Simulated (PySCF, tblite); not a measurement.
# C₆H₁₂FOP: infrared bands, NMR shifts, electronic excitations and core binding energies in gas and solvents

Aim: compute the infrared bands, NMR shifts, electronic excitations and core binding energies of C₆H₁₂FOP (`CO[C@@H]1CPCC[C@@H]1F`), and see what a dielectric continuum does where one was used.

The runs use tblite 0.8.0 and PySCF 2.14.0, with density-fitted response routines of our own; the level of theory stands in each step. All values are computed, except where a source is named. Atoms are numbered from 0 throughout.

### Step 1. Starting geometry

21 atoms, charge 0, multiplicity 1; geometry from: force field or distance geometry start.

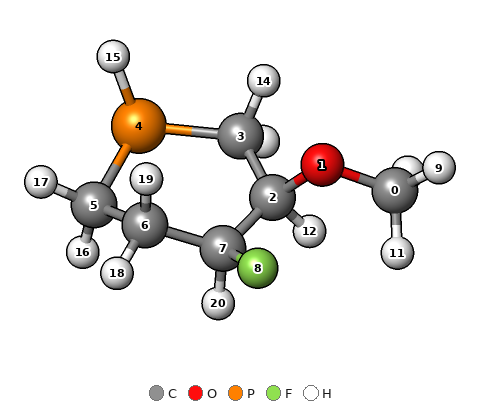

As it starts; carbon grey, oxygen red, phosphorus orange, fluorine green, hydrogen white, atoms numbered; sticks join atoms by distance.

### Step 2. Optimising the geometry with GFN2-xTB

The job: settings as JSON, then the geometry in Å.

```
{"job": {"kind": "relax", "xc": "GFN2-xTB", "basis": "xTB"}, "charge": 0, "multiplicity": 1}
C      2.862900    -0.365800     0.303800
O      1.585200    -0.241500     0.889900
C      0.708200     0.059800    -0.143500
C      0.219000     1.442100     0.077900
P     -1.571200     1.755200     0.137100
C     -2.458200     0.201500    -0.272600
C     -1.614600    -0.927400     0.255600
C     -0.236300    -1.031300    -0.300200
F      0.323400    -2.172500     0.262200
H      3.640300    -0.608800     1.046300
H      3.145100     0.607800    -0.189200
H      2.862000    -1.123800    -0.508200
H      1.363900     0.094300    -1.044000
H      0.655300     2.106500    -0.711700
H      0.658100     1.825600     1.043500
H     -1.996400     2.156200     1.480500
H     -2.670400     0.121400    -1.340100
H     -3.399600     0.200700     0.347100
H     -2.164100    -1.852600    -0.018600
H     -1.580100    -0.936400     1.387100
H     -0.341400    -1.293700    -1.394100
```

Run with:

```
$ OMP_NUM_THREADS=1 python probes_run.py task.json out
```

One launch serves the whole session: the jobs run in the order shown.

The program printed:

```text
step      E/eV     max force
  0    -822.18497    3.915
  1    -822.74448    2.647
  2    -823.02526    1.127
  3    -823.16485    0.690
  4    -823.23691    0.625
  5    -823.28785    0.687
  6    -823.33254    0.516
  7    -823.37404    0.438
  8    -823.40934    0.365
  9    -823.43500    0.328
 10    -823.45298    0.292
 11    -823.46892    0.281
 12    -823.48450    0.254
 13    -823.49859    0.261
 14    -823.51031    0.326
 15    -823.52007    0.298
 16    -823.52881    0.211
 17    -823.53757    0.233
 18    -823.54670    0.293
 19    -823.55473    0.254
 20    -823.56025    0.166
 21    -823.56436    0.151
 22    -823.56799    0.149
 23    -823.57139    0.169
 24    -823.57497    0.148
 25    -823.57863    0.147
 26    -823.58248    0.146
 27    -823.58653    0.162
 28    -823.59031    0.135
 29    -823.59331    0.105
 30    -823.59562    0.102
 31    -823.59743    0.086
 32    -823.59890    0.081
 33    -823.60004    0.066
 34    -823.60084    0.060
 35    -823.60155    0.064
 36    -823.60250    0.077
 37    -823.60386    0.090
 38    -823.60554    0.101
 39    -823.60741    0.097
 40    -823.60966    0.115
 41    -823.61272    0.135
 42    -823.61679    0.139
 43    -823.62155    0.189
 44    -823.62669    0.231
 45    -823.63270    0.226
 46    -823.64109    0.198
 47    -823.65243    0.260
 48    -823.66414    0.270
 49    -823.67347    0.298
 50    -823.67088    0.750
 51    -823.69596    0.322
 52    -823.70991    0.263
 53    -823.73560    0.453
 54    -823.75249    0.299
 55    -823.77258    0.292
 56    -823.79188    0.462
 57    -823.80662    0.222
 58    -823.82465    0.222
 59    -823.83744    0.243
 60    -823.84257    0.208
 61    -823.85030    0.178
 62    -823.86104    0.227
 63    -823.86869    0.211
 64    -823.87915    0.228
 65    -823.89112    0.262
 66    -823.91022    0.293
 67    -823.93841    0.308
 68    -823.96895    0.326
 69    -823.95851    0.572
 70    -824.00224    0.405
 71    -824.01587    0.322
 72    -824.04688    0.276
 73    -824.05946    0.260
 74    -824.06818    0.188
 75    -824.07370    0.213
 76    -824.08025    0.160
 77    -824.08766    0.168
 78    -824.09220    0.145
 79    -824.09575    0.159
 80    -824.09846    0.171
 81    -824.10108    0.144
 82    -824.10419    0.148
 83    -824.10737    0.129
 84    -824.11037    0.146
 85    -824.11331    0.147
 86    -824.11613    0.128
 87    -824.11846    0.111
 88    -824.12034    0.104
 89    -824.12236    0.103
 90    -824.12501    0.151
 91    -824.12827    0.166
 92    -824.13092    0.123
 93    -824.13238    0.072
 94    -824.13318    0.075
 95    -824.13382    0.084
 96    -824.13430    0.054
 97    -824.13463    0.032
 98    -824.13485    0.034
 99    -824.13507    0.046
100    -824.13526    0.039
101    -824.13542    0.027
102    -824.13554    0.023
103    -824.13567    0.036
104    -824.13582    0.040
105    -824.13598    0.033
106    -824.13616    0.036
107    -824.13637    0.044
108    -824.13660    0.055
109    -824.13683    0.050
110    -824.13700    0.032
111    -824.13711    0.021
112    -824.13719    0.018
113    -824.13725    0.021
114    -824.13731    0.016
115    -824.13737    0.014
116    -824.13741    0.013
117    -824.13744    0.012
118    -824.13746    0.009
```

Along the way: (not every step is listed)

```tsv
step	energy from step 0 (eV)	largest force (eV/Å)
0	0.0000	3.9151
1	-0.5595	2.6467
2	-0.8403	1.1275
3	-0.9799	0.6897
4	-1.0519	0.6255
5	-1.1029	0.6875
6	-1.1476	0.5160
7	-1.1891	0.4381
8	-1.2244	0.3646
18	-1.3617	0.2926
28	-1.4053	0.1351
38	-1.4206	0.1014
48	-1.4792	0.2704
58	-1.6397	0.2219
68	-1.7840	0.3256
78	-1.9072	0.1449
88	-1.9354	0.1036
98	-1.9499	0.0342
108	-1.9516	0.0552
113	-1.9523	0.0209
114	-1.9523	0.0162
115	-1.9524	0.0145
116	-1.9524	0.0127
117	-1.9525	0.0118
118	-1.9525	0.0089
```

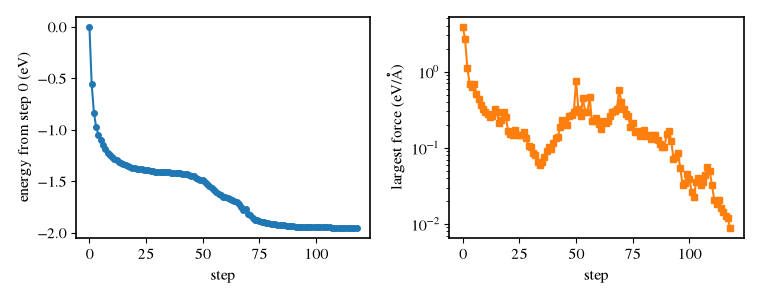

Energy and largest force along the relaxation.

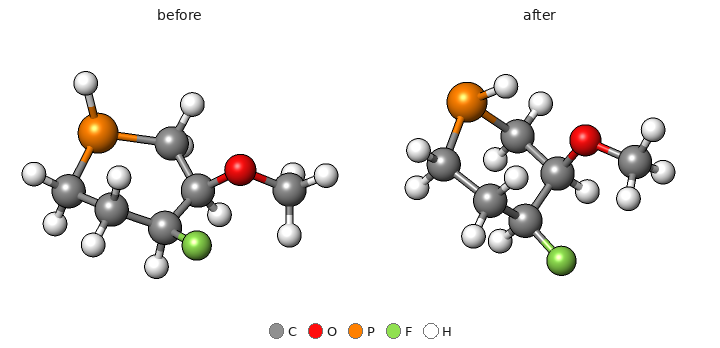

The geometry before (left) and after (right).

Close pairs (by a distance rule), those that changed most:

```tsv
bond	before (Å)	after (Å)	change (Å)
C2–C7	1.452	1.538	+0.086
P4–H15	1.465	1.394	-0.071
C3–P4	1.818	1.863	+0.045
C2–C3	1.483	1.527	+0.044
C6–H19	1.132	1.092	-0.040
C3–H14	1.128	1.092	-0.036
C5–H17	1.127	1.093	-0.034
C7–H20	1.130	1.098	-0.032
```

The next job starts from the end point, and lists it.

### Step 3. Vibrational analysis with GFN2-xTB

The job: settings as JSON, then the geometry in Å.

```
{"job": {"kind": "ir", "xc": "GFN2-xTB", "basis": "xTB"}, "charge": 0, "multiplicity": 1}
C      2.341373    -0.592574     0.978938
O      1.249890     0.286005     0.837977
C      0.747117     0.423069    -0.472058
C     -0.064204     1.716428    -0.501029
P     -1.474549     1.721687     0.716437
C     -2.214587     0.075206     0.255021
C     -1.205037    -1.061639     0.152815
C     -0.153517    -0.747586    -0.899380
F      0.617177    -1.873158    -1.142963
H      2.668998    -0.499647     2.012939
H      3.160933    -0.307535     0.309429
H      2.064826    -1.630543     0.775433
H      1.586000     0.487988    -1.186668
H     -0.461770     1.895633    -1.503607
H      0.586535     2.554120    -0.240898
H     -0.712165     1.233829     1.776024
H     -2.737571     0.205973    -0.698489
H     -2.969621    -0.161878     1.008949
H     -1.709597    -1.991760    -0.120901
H     -0.706542    -1.211579     1.112999
H     -0.622609    -0.505097    -1.862033
```

The program printed:

```text
mode    cm-1     km/mol
  1      71.9      3.75
  2     111.3      4.14
  3     124.0      1.94
  4     203.1      2.75
  5     219.0      1.39
  6     265.2      1.52
  7     303.5      2.69
  8     313.0      4.41
  9     349.8      5.50
 10     354.7      8.18
 11     469.8      4.75
 12     585.1      7.95
 13     619.7      5.45
 14     662.2      8.94
 15     700.6      6.74
 16     726.4     21.31
 17     764.3      3.26
 18     857.1     15.73
 19     893.6      0.96
 20     901.3      5.71
 21     961.1     22.08
 22    1018.5     52.25
 23    1028.5      7.54
 24    1038.0     47.70
 25    1054.1      4.41
 26    1075.0      9.50
 27    1104.3     98.30
 28    1131.9      4.42
 29    1149.8     12.09
 30    1156.3      0.82
 31    1180.7      0.49
 32    1197.3     13.94
 33    1242.3      3.65
 34    1272.0      6.50
 35    1275.8      4.41
 36    1284.7      2.73
 37    1302.5      2.12
 38    1321.5     15.13
 39    1350.1     19.89
 40    1411.6      0.81
 41    1432.7      1.95
 42    1446.9      1.97
 43    1470.4      5.53
 44    1472.8      1.98
 45    1488.7      4.66
 46    2326.9    104.50
 47    2829.4     72.04
 48    2907.2     34.52
 49    2921.9     48.62
 50    2933.2     17.72
 51    2953.0     29.10
 52    2961.2     30.89
 53    2963.5     16.93
 54    2967.8     34.22
 55    2974.0     12.76
 56    2988.1     21.08
 57    3024.3     19.32
```

The strongest bands and the atoms that carry them (share of the mass-weighted mode):

```tsv
cm⁻¹	km/mol	atoms
1018	52.2	C7 25 %, F8 12 %
1038	47.7	C7 36 %, H12 14 %, F8 13 %
1104	98.3	O1 39 %, C0 19 %, H14 10 %
2327	104.5	H15 97 %
2829	72.0	H12 93 %
2907	34.5	H20 92 %
2922	48.6	H10 88 %
2968	34.2	H18 58 %, H17 26 %
```

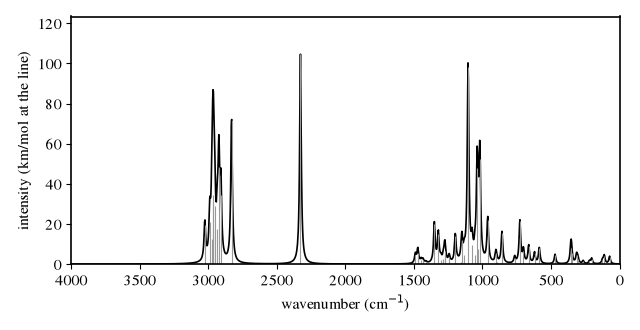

The infrared spectrum from these modes, unscaled. Lines are broadened to a width of 14 cm⁻¹ (Lorentzian).

### Step 4. Optimising the geometry at PBE0-D3(BJ)/def2-SVP

The job: settings as JSON, then the geometry in Å.

```
{"job": {"xc": "PBE0", "basis": "def2-SVP", "d3": "d3bj", "grid": 1, "shake": 0.01, "kind": "geom"}, "charge": 0, "multiplicity": 1}
C      2.361780    -0.618130     0.983120
O      1.244210     0.281480     0.835820
C      0.726920     0.420750    -0.480710
C     -0.030970     1.718690    -0.504560
P     -1.477360     1.715010     0.705890
C     -2.218500     0.080030     0.252640
C     -1.195460    -1.063640     0.153060
C     -0.138060    -0.742130    -0.904430
F      0.615350    -1.867750    -1.123610
H      2.666300    -0.502080     2.022960
H      3.152070    -0.310450     0.318250
H      2.070630    -1.629630     0.782130
H      1.557720     0.498200    -1.196260
H     -0.478460     1.898400    -1.496600
H      0.582090     2.543360    -0.240640
H     -0.712690     1.247880     1.783500
H     -2.735630     0.217090    -0.700540
H     -2.978880    -0.156040     1.014770
H     -1.711750    -1.999590    -0.118610
H     -0.731480    -1.204680     1.117910
H     -0.639000    -0.504480    -1.871670
```

The program printed:

```text
step   0  E = -751.28813397  max force = 0.037602
step   1  E = -751.29492907  max force = 0.006668
step   2  E = -751.29530099  max force = 0.001927
step   3  E = -751.29532957  max force = 0.000702
step   4  E = -751.29534292  max force = 0.000319
optimisation converged
```

Run time: 60 s. Hardware: 1 thread of Intel Xeon 6975P-C, shared host; peak memory 0.87 GiB.

The steps of the relaxation:

```tsv
step	energy from step 0 (eV)	largest force component (eV/Å)
0	0.0000	1.9336
1	-0.1849	0.3429
2	-0.1950	0.0991
3	-0.1958	0.0361
4	-0.1962	0.0164
```

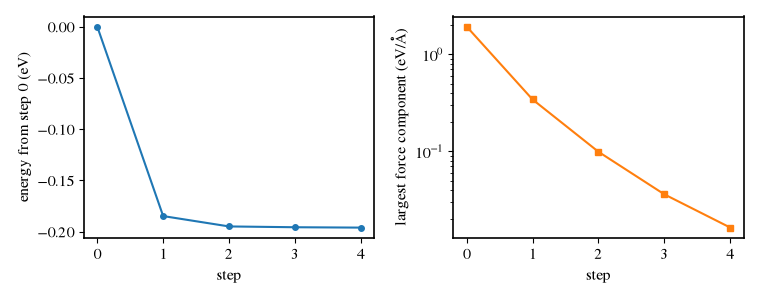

Energy and largest force along the relaxation.

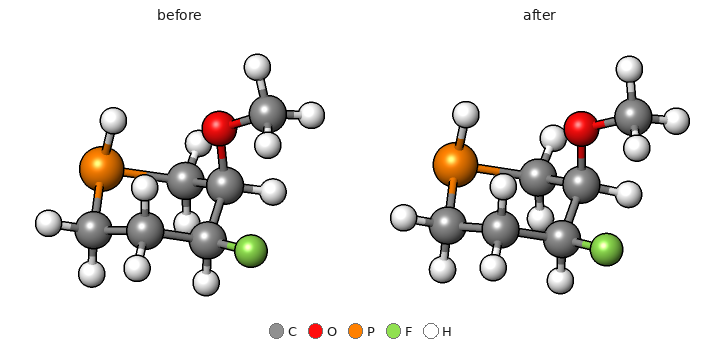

The geometry before (left) and after (right).

Distances of close pairs at the start and the end, largest changes first:

```tsv
bond	before (Å)	after (Å)	change (Å)
C0–O1	1.442	1.401	-0.041
C3–H14	1.061	1.100	+0.039
C0–H11	1.072	1.101	+0.030
C0–H10	1.078	1.107	+0.029
P4–H15	1.401	1.427	+0.026
C2–C3	1.503	1.525	+0.022
C6–H19	1.080	1.101	+0.022
C3–P4	1.886	1.865	-0.021
```

The end geometry stands in the next job.

```tsv
at the end point	value
point group (found at 0.08 Å tolerance)	C1
rotational constants (GHz, main isotopes)	1.984, 1.128, 0.877
dipole moment (D)	0.85
```

### Step 5. Nuclear shieldings: PBE0/pcSseg-1

The job: settings as JSON, then the geometry in Å.

```
{"job": {"kind": "nmr", "xc": "PBE0", "basis": "pcSseg-1"}, "charge": 0, "multiplicity": 1}
C      2.311636    -0.879943     0.318477
O      1.164896    -0.074733     0.309549
C      0.550667     0.114516    -0.936141
C     -0.253343     1.408580    -0.865238
P     -1.670950     1.407270     0.346472
C     -2.394721    -0.253495    -0.092303
C     -1.387083    -1.382463    -0.276115
C     -0.349407    -1.055163    -1.328524
F      0.429411    -2.175395    -1.559839
H      2.751619    -0.804461     1.322927
H      3.058947    -0.525986    -0.417566
H      2.090362    -1.936651     0.100146
H      1.328236     0.208569    -1.723039
H     -0.665745     1.653873    -1.857707
H      0.420801     2.233326    -0.589791
H     -0.906723     0.966489     1.468211
H     -2.979689    -0.103506    -1.016998
H     -3.128932    -0.509693     0.687712
H     -1.895532    -2.314098    -0.574161
H     -0.860382    -1.581696     0.670500
H     -0.844808    -0.804149    -2.285534
```

Method: GIAO PBE0/pcSseg-1 NMR shielding, non-relativistic, gas phase.

The program printed:

```text
coarse grid: 17752 points
cycle   1  E = -751.4600349476  dE =  1.057e+00  |g| = 6.988e-01  |ddm| = 4.002e+00
cycle   2  E = -751.3764530920  dE =  8.358e-02  |g| = 1.000e+00  |ddm| = 1.415e+00
cycle   3  E = -751.5486906858  dE = -1.722e-01  |g| = 8.553e-02  |ddm| = 9.266e-01
cycle   4  E = -751.5497456151  dE = -1.055e-03  |g| = 4.287e-02  |ddm| = 9.249e-02
cycle   5  E = -751.5501313005  dE = -3.857e-04  |g| = 7.021e-03  |ddm| = 4.193e-02
cycle   6  E = -751.5501419805  dE = -1.068e-05  |g| = 2.088e-03  |ddm| = 9.154e-03
cycle   7  E = -751.5501429299  dE = -9.494e-07  |g| = 3.680e-04  |ddm| = 2.160e-03
final grid: 166456 points
cycle   8  E = -751.6238710476  dE = -6.689e-05  |g| = 1.213e-02  |ddm| = 5.091e-02
cycle   9  E = -751.6238416157  dE =  2.943e-05  |g| = 1.747e-02  |ddm| = 2.143e-02
cycle  10  E = -751.6239012089  dE = -5.959e-05  |g| = 1.414e-03  |ddm| = 1.322e-02
cycle  11  E = -751.6239015994  dE = -3.905e-07  |g| = 2.933e-04  |ddm| = 1.611e-03
cycle  12  E = -751.6239016166  dE = -1.719e-08  |g| = 7.362e-05  |ddm| = 3.754e-04
cycle  13  E = -751.6239016178  dE = -1.188e-09  |g| = 2.987e-05  |ddm| = 1.172e-04
cycle  14  E = -751.6239016180  dE = -1.978e-10  |g| = 5.280e-06  |ddm| = 2.689e-05
converged SCF energy = -751.6239016180

GIAO shielding tensors (ppm)
atom      isotropic    diamagn.    paramagn.     s11        s22        s33       span
  0 C      124.479     242.696    -118.217     92.855     99.260    181.323     88.467
  1 O      306.465     399.600     -93.135    279.865    303.177    336.353     56.488
  2 C      107.987     245.003    -137.017     86.608     95.768    141.584     54.976
  3 C      156.940     250.485     -93.546    147.036    153.025    170.759     23.722
  4 P      443.728     964.444    -520.716    404.632    428.303    498.250     93.618
  5 C      163.656     252.144     -88.488    155.135    163.500    172.332     17.198
  6 C      154.821     247.290     -92.468    142.074    149.428    172.962     30.889
  7 C       87.051     245.811    -158.760     56.450     70.819    133.884     77.434
  8 F      365.858     474.761    -108.903    324.940    382.847    389.788     64.848
  9 H       27.652      28.554      -0.902     23.398     24.769     34.790     11.392
 10 H       28.155      28.555      -0.400     24.245     25.376     34.844     10.599
 11 H       27.393      29.321      -1.928     21.932     26.789     33.458     11.526
 12 H       27.763      32.019      -4.257     25.167     26.733     31.388      6.221
 13 H       29.881      30.610      -0.728     25.506     28.034     36.103     10.597
 14 H       29.605      30.347      -0.743     24.191     27.922     36.701     12.510
 15 H       27.376      29.202      -1.825     23.662     26.831     31.637      7.975
 16 H       30.047      29.667       0.380     25.243     28.401     36.499     11.255
 17 H       29.749      28.943       0.806     24.158     27.501     37.587     13.429
 18 H       29.353      29.037       0.316     23.905     28.012     36.143     12.237
 19 H       29.079      30.869      -1.790     26.185     28.621     32.432      6.247
 20 H       27.217      31.843      -4.626     23.489     28.592     29.571      6.082
```

Wall time 30 s (1 thread of Intel Xeon 6975P-C, shared host); peak memory 1.1 GiB.

The references, computed at this level on geometries of the same kind, shield at (ppm): 1H TMS 31.27, 13C TMS 184.4, 19F CFCl3 177.2, 17O H2O 334.6, 31P H3PO4 310.1. Their shielding less the atom's gives the shift. The references are single molecules in the gas phase, so shifts against H2O, NH3, PH3, H3PO4 or CFCl3 are not on the usual liquid scales and can be off by tens of ppm. Atoms listed in one row are averaged.

```tsv
atoms	environment	σ (ppm)	δ (ppm)	δ scaled to CDCl3
C7	sp3 CH bonded to F	87.1	97.4	94.0
C2	sp3 CH bonded to O	108.0	76.4	73.7
C0	methyl carbon bonded to O	124.5	59.9	57.7
C6	sp3 CH2 in a ring	154.8	29.6	28.2
C3	sp3 CH2 bonded to P	156.9	27.5	26.2
C5	sp3 CH2 bonded to P	163.7	20.8	19.6
H20	hydrogen on an sp3 CH bonded to F	27.22	4.05	4.05
H15	hydrogen on a phosphorus bonded to 2 C, in a 6-membered ring	27.38	3.89	–
H9, H10, H11	hydrogen on a methyl carbon bonded to O	27.73	3.53	3.57
H12	hydrogen on an sp3 CH bonded to O	27.76	3.50	3.54
H19	hydrogen on an sp3 CH2 in a ring	29.08	2.19	2.29
H18	hydrogen on an sp3 CH2 in a ring	29.35	1.91	2.03
H14	hydrogen on an sp3 CH2 bonded to P	29.60	1.66	1.79
H17	hydrogen on an sp3 CH2 bonded to P	29.75	1.52	1.66
H13	hydrogen on an sp3 CH2 bonded to P	29.88	1.39	1.53
H16	hydrogen on an sp3 CH2 bonded to P	30.05	1.22	1.37
O1	ether oxygen	306.5	28.1	–
P4	phosphorus bonded to 2 C, H, in a 6-membered ring	443.7	-133.6	–
F8	fluorine on an sp3 carbon	365.9	-188.6	–
```

The scaled column applies a straight-line fit of computed shieldings to shifts measured in CDCl3; 19F shifts take a fit of their own (root-mean-square error 0.21 ppm for H, 2.0 ppm for C).

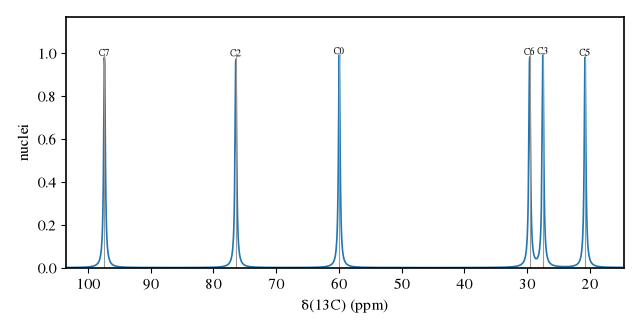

13C lines at the computed shifts, without couplings. Lines are broadened to a width of 0.31 ppm (Lorentzian).

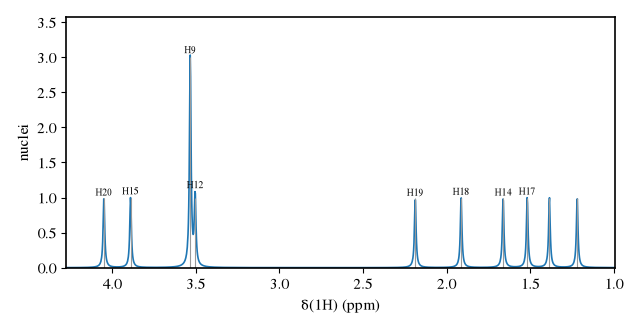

1H lines at the computed shifts, without couplings. Lines are broadened to a width of 0.01 ppm (Lorentzian).

The run also stored atomic charges by several schemes (e):

```tsv
atoms	Mulliken	IAO	Hirshfeld	ESP fit
C0	-0.03	-0.20	-0.04	-0.28
O1	-0.51	-0.40	-0.13	-0.25
C2	0.00	0.08	0.03	0.04
C3	-0.41	-0.44	-0.12	-0.11
P4	0.26	0.32	0.10	-0.35
C5	-0.48	-0.44	-0.11	-0.06
C6	-0.19	-0.27	-0.09	-0.24
C7	0.22	0.17	0.05	0.38
F8	-0.34	-0.33	-0.10	-0.30
```

IAO charges:

C0 -0.20; O1 -0.40; C2 0.08; C3 -0.44; P4 0.32; C5 -0.44; C6 -0.27; C7 0.17; F8 -0.33; H9 0.15; H10 0.12; H11 0.14; H12 0.12; H13 0.14; H14 0.16; H15 -0.02; H16 0.14; H17 0.15; H18 0.14; H19 0.15; H20 0.12

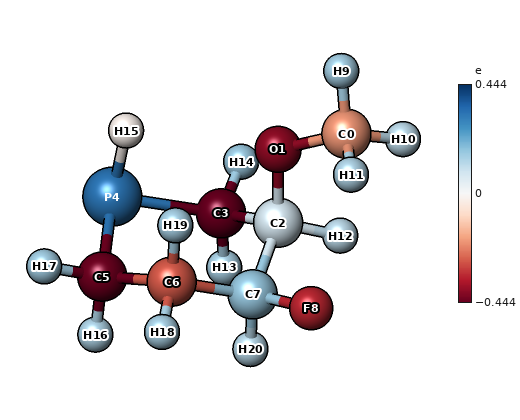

IAO charges, as colours on the atoms.

Mayer bond orders: C0–O1 0.93, O1–C2 0.91, C2–C3 1.01, C3–P4 0.97, P4–C5 0.98, C5–C6 1.01, C6–C7 1.00, C7–F8 0.86, C7–C2 0.97.

Ring of atoms C2, C3, P4, C5, C6, C7: NICS(0) -3.5, NICS(1) -2.8, NICS(1)zz 2.8 ppm (means of both faces). The ring holds saturated atoms, so no π current runs round it: these values come from its σ bonds, any local π bonds and neighbouring rings, and say nothing of aromaticity.

(Part 1 of 3 ends here.)
